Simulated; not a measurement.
# Stack of 1T-MgBr2 under alpha-Ga2Se3 ferroelectric layer, shifted by a third of the diagonal in a perpendicular field, part 3 of 3

Aim: how the stack of 1T-MgBr2 under alpha-Ga2Se3 ferroelectric layer, shifted by a third of the diagonal screens a field along its normal, and what the field does to its bands. A positive field points along +c.

Plane-wave DFT, PBEsol-D3(BJ), built-in PAW.

So far, gap along the path (eV): step 3 (single point, field 0, start network) 1.09; step 5 (field -0.05 V/Å) 1.10; step 6 (field 0.1 V/Å) 1.06; step 7 (field 0.2 V/Å) 1.03; step 8 (field 0.3 V/Å) 0.989.

## Step 9: Response, atoms held

This step: plane-wave DFT, PBEsol-D3(BJ), built-in PAW; response to a field along the normal, atoms held.

The dipoles give the slope, and the difference of two potentials shows where the field is screened.

This step gave:

```yaml
equivalent_conductor_thickness_p_eps_0ae: 12.67 Å
distance_between_the_outer_atoms: 12.98 Å
```

The dipole of the cell by applied field:

```csv
applied field (V/Å),dipole of the cell (e·Å)
-0.050,-0.127
0.000,-0.0843
0.050,-0.0419
0.100,5.2e-4
0.200,0.0854
0.300,0.170
```

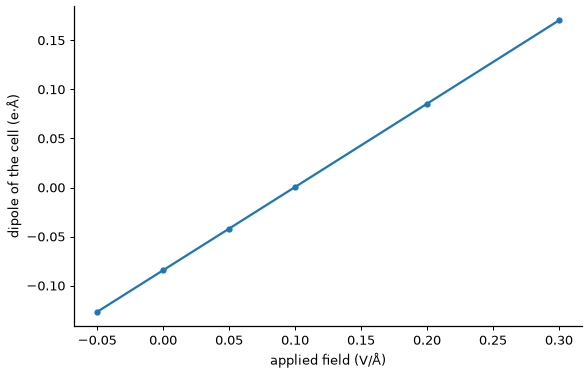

Dipole of the cell, plotted against applied field.

Local field over the applied field, running mean. From the potentials at -0.05 and 0.05 V/Å; running mean over 2.5 Å. Local field over applied field against z:

```csv
z (Å),local field over applied field
5,0.998
6,0.977
7,0.835
8,0.511
9,0.244
10,0.221
11,0.219
12,0.226
13,0.427
14,0.523
15,0.323
16,0.106
17,0.0873
18,0.0887
19,0.0446
20,0.0474
21,0.0658
22,0.155
23,0.466
24,0.803
25,0.967
26,0.996
```

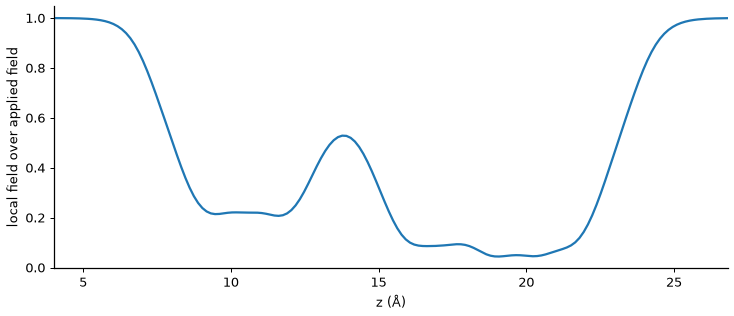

Local field over applied field, plotted against z.

The induced electron density oscillates, so the rows of the table below give means over windows of 2 Å about each position, cut where the curve ends. Its maxima inside the range that stand out by 2 % of the span (Å: e/Å³ per V/Å): 8.0: 0.00373, 11.0: 0.00227, 14.8: 0.00336, 17.8: 9.7e-4, 19.1: 8.2e-4, 20.9: 0.00103. Its minima: 9.9: -0.00226, 12.9: -0.00344, 16.9: -0.00147, 18.5: 1.2e-4, 19.9: -0.00154, 22.9: -0.00358.

Electrons, planar mean, per unit field. The induced electron density by z; means over each step:

```csv
z (Å),induced electron density (e/Å³ per V/Å)
6,2.0e-4
8,0.00225
10,-4.2e-4
12,-5.0e-4
14,5.4e-4
16,3.5e-4
18,3.1e-4
20,-8.8e-5
22,-0.00112
24,-0.00149
26,-3.6e-5
```

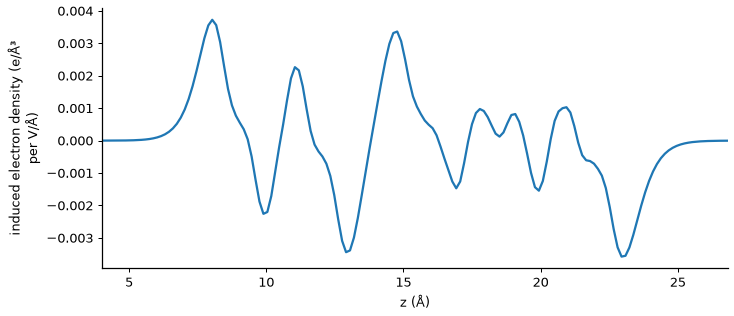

Induced electron density against z.

The smaller of the gaps on the path and on the k-mesh, counted as 0 under 0.03 eV. The gap by applied field:

```csv
applied field (V/Å),gap (eV)
-0.050,1.10
0.000,1.09
0.050,1.07
0.100,1.06
0.200,1.03
0.300,0.989
```

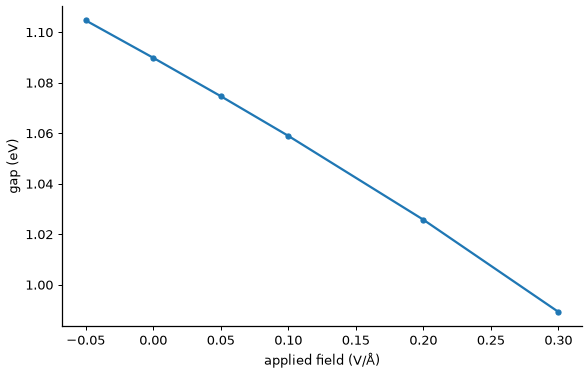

Gap against applied field.

By hand: between -0.05 and 0.05 V/Å the dipole changes by 0.08479 e·Å, a slope of 0.8479 e·Å²/V. A perfect conductor of thickness t has p = ε₀AEt, so t = 180.95 × 0.8479 / 12.107 = 12.67 Å (e/ε₀ = 180.95 V·Å, A in Å²).

The induced dipole is that of a conductor 12.67 Å thick.

## Step 10: A changed input: scf.eigensolver.kind = "davidson"

This step: plane-wave DFT, PBEsol-D3(BJ), built-in PAW.

A run with a changed input: it repeats the earlier run at 0.05 V/Å with scf.eigensolver.kind to davidson.

input.yaml reads:

```yaml
crystal:
  lattice:
    - [3.7389049457, 0.0, 0.0]
    - [-1.8694524729, 3.2379866653, 0.0]
    - [0.0, 0.0, 30.9809373096]
  atoms:
    - { symbol: Br, position: [0.6666666667, 0.3333333333, 0.2905012173] }
    - { symbol: Mg, position: [0.0, 0.0, 0.3397389307] }
    - { symbol: Br, position: [0.3333333333, 0.6666666667, 0.3888677448] }
    - { symbol: Se, position: [0.3333333333, 0.6666666667, 0.506749244] }
    - { symbol: Ga, position: [0.6666666667, 0.3333333333, 0.5437683472] }
    - { symbol: Se, position: [0.6666666667, 0.3333333333, 0.6186569782] }
    - { symbol: Ga, position: [0.0, 0.0, 0.6692252637] }
    - { symbol: Se, position: [0.3333333333, 0.6666666667, 0.7094987827] }
kpoints:
  mp_grid: { grid: [12, 12, 1] }
  band_path:
    path: [[0, 0, 0], [0.5, 0, 0], [0.33333333, 0.33333333, 0], [0, 0, 0]]
    npoints: 16
hamiltonian:
  xc: pbesol
  dispersion: d3bj
scf:
  occupations: { method: fermi_dirac, width: 0.05 }
  convergence: { dr2_threshold: 1.0e-10 }
  eigensolver: { kind: davidson }
efield:
  axis: 3
  dipole_correction: true
  ramp_position: 0.97
  ramp_width: 0.06
  amplitude: 0.05
output:
  write_potential: true
  write_density: true
  volumetric_format: npy
```

Started as:

```console
> dft run input.yaml --threads 4 --pin off --max-ram 6144MiB --backend cpu --events-out ev --progress --plain --runs-dir out
```

Numbers of over 12 decimals in the logs are rounded to 6 here.

What it wrote:

```text
[...]
Crystal: 8 atoms, lattice volume = 375.071 Å³
Basis set: ecut = 420 eV, 7363 PW (Γ)
Bands: 59, of which v1, the nominal top of the filled ones, is band 49 counted from 1 (48 counted from 0)
Symmetry: 6 space group operations
[...]
k-points: 19 of 144 (time reversal used)
[...]
SCF iter  16: F=-31152.746740 eV  HF=-31152.746740 eV  |F-HF|=1.82e-11  |Δ(HF+E_count)|=  2.91e-11  Δρ=6.53e-8  dr2=4.62e-11  ethr=1.81e-12 (applied; sched 1.00e-12)  p=-0.042 e·Å  D=-2.02e-2 V/Å  ΔV_dip=0.63 eV  dr2_dipole=2.20e-12  V_vac-E_F(+/−)=5.74/3.69 eV  ⟨swp⟩=2.0  Hψ=2052  notcnv=0
SCF 1 converged in 16 iterations: F = -31152.746740 eV  dr2 = 4.62e-11
[...]
SCF converged after 16 iterations
Free energy (F): -31152.746740 eV
[...]
Internal energy: -31152.746738 eV  (E = F + TS)
E sigma→0 (E₀):  -31152.746739 eV
Entropy (-TS):   -0.000002 eV (-0.000 meV/atom)
Fermi energy:    1.512670 eV
Dipole field:    D = -0.020206 V/Å  (p = -0.041882 e·Å, saw-weighted, corrected)
Work function:   not extracted (applied field tilts the vacuum); planar V_es + V_field profile in the machine report
[...]
--- Band table (eV; the first three rows and the last of 19) ---
  k-point 0: bands = [... 45 lower, 0.5876, 0.5876, 0.7312, 0.7312, 2.0225, 3.1150, 3.3708, 4.3665, ... 6 higher]
  k-point 1: bands = [... 45 lower, -0.0854, 0.2582, 0.4820, 0.9003, 2.4948, 3.5352, 3.6614, 4.6820, ... 6 higher]
  k-point 2: bands = [... 45 lower, -0.4539, -0.2029, -0.0635, 0.9450, 2.9944, 3.7362, 4.2298, 4.6771, ... 6 higher]
  k-point 18: bands = [... 45 lower, -2.1270, -1.5970, -1.2202, 0.3366, 2.7904, 3.4080, 4.6114, 5.1074, ... 6 higher]
```

The job ended after 20 s (4 threads of AMD EPYC 9R14 (Zen 4), shared host; peak memory 1.2 GiB).

This step gave:

* dipole along the normal: -0.04188 e·Å
* gap along the path: 1.075 eV
* smallest direct gap along the path: 1.291 eV
* gap, the smaller of path and mesh: 1.075 eV

Electronic bands along the path, in eV, zero at the Fermi level of the run, which the smearing sets inside the gap:

```csv
point,band 46,band 47,band 48,band 49,band 50,band 51,band 52,band 53
Γ,-0.93,-0.93,-0.78,-0.78,0.51,1.60,1.86,2.85
M,-3.01,-2.82,-1.73,-0.90,0.55,0.91,1.97,2.35
K,-3.64,-3.11,-2.73,-1.18,1.28,1.90,3.10,3.59
Γ,-0.93,-0.93,-0.78,-0.78,0.51,1.60,1.86,2.85
```

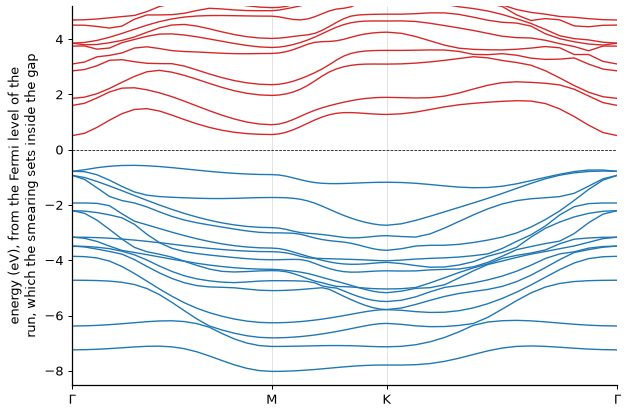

Electronic bands along the path; lines of filled and empty bands in two colours.

```csv
quantity,this run,earlier run,difference
dipole along the normal (e·Å),-0.04188,-0.04188,6.6e-7
gap along the path (eV),1.075,1.075,-1.0e-6
smallest direct gap along the path (eV),1.291,1.291,-1.0e-6
```

Nothing in the table moves by 0.01 in its unit (for the dipole 0.5 % and 5e-5 e·Å).

## Step 11: Varying the input: scf.lower_state_search = "light"

Another changed input: it repeats the earlier run at 0.05 V/Å with scf.lower_state_search to light.

Edit input.yaml of step 10 so:

```diff
@@ -25,3 +25,3 @@
   convergence: { dr2_threshold: 1.0e-10 }
-  eigensolver: { kind: davidson }
+  lower_state_search: light
 efield:
```

What it wrote:

```text
[...]
Crystal: 8 atoms, lattice volume = 375.071 Å³
Basis set: ecut = 420 eV, 7363 PW (Γ)
Bands: 59, of which v1, the nominal top of the filled ones, is band 49 counted from 1 (48 counted from 0)
Symmetry: 6 space group operations
[...]
k-points: 19 of 144 (time reversal used)
[...]
SCF iter  16: F=-31152.746740 eV  HF=-31152.746740 eV  |F-HF|=5.09e-11  |Δ(HF+E_count)|=  3.27e-11  Δρ=4.90e-8  dr2=3.56e-11  ethr=1.00e-12  p=-0.042 e·Å  D=-2.02e-2 V/Å  ΔV_dip=0.63 eV  dr2_dipole=3.33e-12  V_vac-E_F(+/−)=5.74/3.69 eV  ⟨swp⟩=15.2  Hψ=3946  notcnv=0
SCF 1 converged in 16 iterations: F = -31152.746740 eV  dr2 = 3.56e-11
[...]
SCF converged after 16 iterations
Free energy (F): -31152.746740 eV
[...]
Internal energy: -31152.746738 eV  (E = F + TS)
E sigma→0 (E₀):  -31152.746739 eV
Entropy (-TS):   -0.000002 eV (-0.000 meV/atom)
Fermi energy:    1.512668 eV
Dipole field:    D = -0.020206 V/Å  (p = -0.041883 e·Å, saw-weighted, corrected)
Work function:   not extracted (applied field tilts the vacuum); planar V_es + V_field profile in the machine report
[...]
--- Band table (eV; the first three rows and the last of 19) ---
  k-point 0: bands = [... 45 lower, 0.5876, 0.5876, 0.7312, 0.7312, 2.0225, 3.1150, 3.3708, 4.3665, ... 6 higher]
  k-point 1: bands = [... 45 lower, -0.0854, 0.2582, 0.4820, 0.9003, 2.4948, 3.5352, 3.6614, 4.6820, ... 6 higher]
  k-point 2: bands = [... 45 lower, -0.4539, -0.2029, -0.0635, 0.9450, 2.9944, 3.7362, 4.2298, 4.6771, ... 6 higher]
  k-point 18: bands = [... 45 lower, -2.1270, -1.5970, -1.2202, 0.3366, 2.7904, 3.4079, 4.6114, 5.1074, ... 6 higher]
```

Run time: 17 s. Hardware: 4 threads; peak memory 1.2 GiB.

The electronic bands at the labelled points (eV, zero at the Fermi level of the run, which the smearing sets inside the gap):

(Unchanged from step 10.)

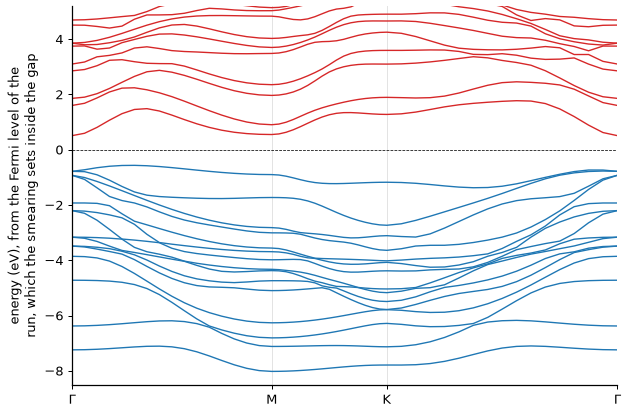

Electronic bands along the path; lines of filled and empty bands in two colours.

```csv
quantity,this run,earlier run,difference
dipole along the normal (e·Å),-0.04188,-0.04188,0
gap along the path (eV),1.075,1.075,0
smallest direct gap along the path (eV),1.291,1.291,0
```

Nothing in the table moves by 0.01 in its unit (for the dipole 0.5 % and 5e-5 e·Å).

## Step 12: What came out

| Property | Result |
| --- | --- |
| gap without field | 1.09 eV |
| ionisation energy, upper face | 5.99 eV |
| electron affinity, upper face | 4.90 eV |
| step between the vacuum levels | 1.26 eV |
| equivalent conductor thickness, atoms held | 12.7 Å |

The induced dipole equals that of a perfect conductor 12.67 Å thick, while the outer atoms lie 12.98 Å apart; an out-of-plane ε follows only once a thickness t is chosen, by 1 − 1/ε = 12.67 Å / t. The two faces differ: the vacuum level above lies 1.26 eV higher than the one below. The gap goes from 1.09 eV to 0.99 eV at 0.3 V/Å. Semilocal functionals give gaps that are too small, and excitons are not included. Spin-orbit coupling is left out. With this functional, D3(BJ) tends to leave the relaxed cell short of measured lattice constants, by some per cent.

[Logs are printed without paths, hosts, clocks, repeated set-up lines and the standing remarks that a program may print on its own settings, such as how far it seeks lower states.]

[Hosts, paths, dates, database ids (printed as entryN), source tags and the programs' standing remarks are cut or masked in the printed files.]

[Maps of the electrostatic potential energy from the program leave out the sawtooth potential of an applied field or a dipole correction, so their vacuum need not be flat; planar profiles and work functions include it.]
